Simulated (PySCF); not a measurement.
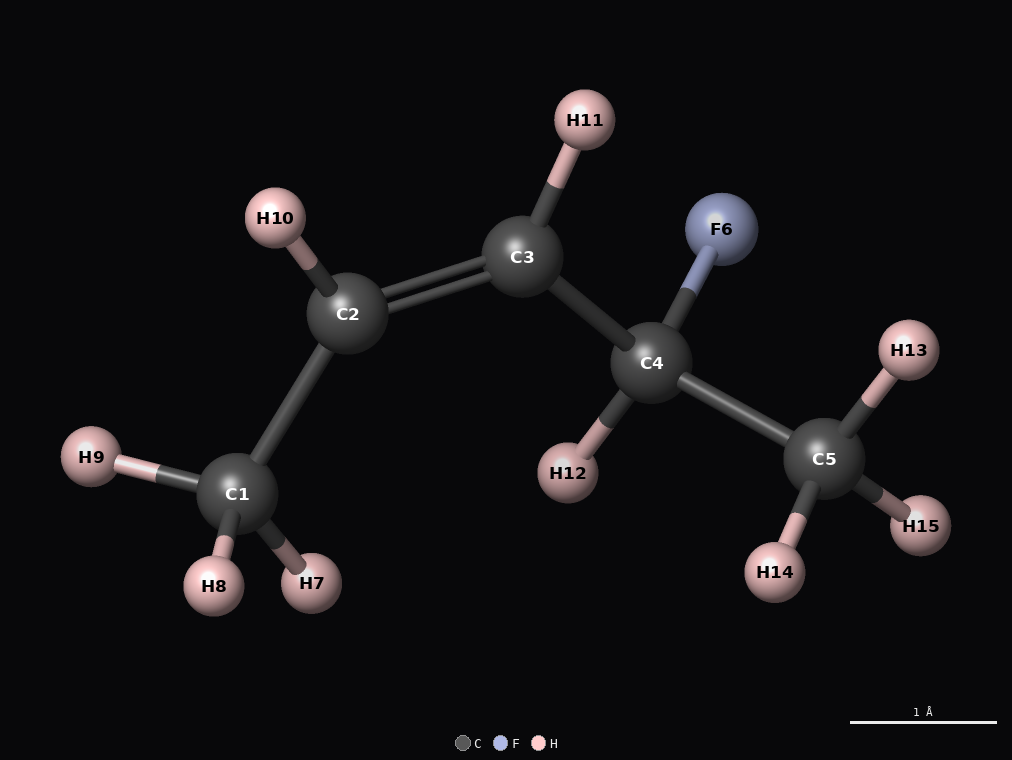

Orthographic view with a scale bar. The computed structure is the end point of a PBE0-D3(BJ)/def2-SVP optimisation. No frequency run is at hand to confirm it as a minimum.

Give an XYZ file in the frame of the picture: x to the right, y up, z towards the viewer, origin at the mean of the atomic positions.

```xyz
15
C5H9F
C   -2.01  -0.64   0.28
C   -1.25   0.59   0.64
C   -0.05   0.98   0.19
C    0.83   0.25  -0.77
C    2.02  -0.40  -0.09
F    1.31   1.17  -1.69
H   -1.50  -1.26  -0.47
H   -2.17  -1.28   1.17
H   -3.01  -0.39  -0.10
H   -1.75   1.25   1.37
H    0.37   1.92   0.57
H    0.26  -0.50  -1.33
H    2.60   0.34   0.47
H    1.68  -1.18   0.61
H    2.68  -0.86  -0.84
```

Run time: the PBE0-D3(BJ)/def2-SVP geometry optimisation behind this (15 atoms in its input) needed 45 s of wall time on one thread (processor not recorded).
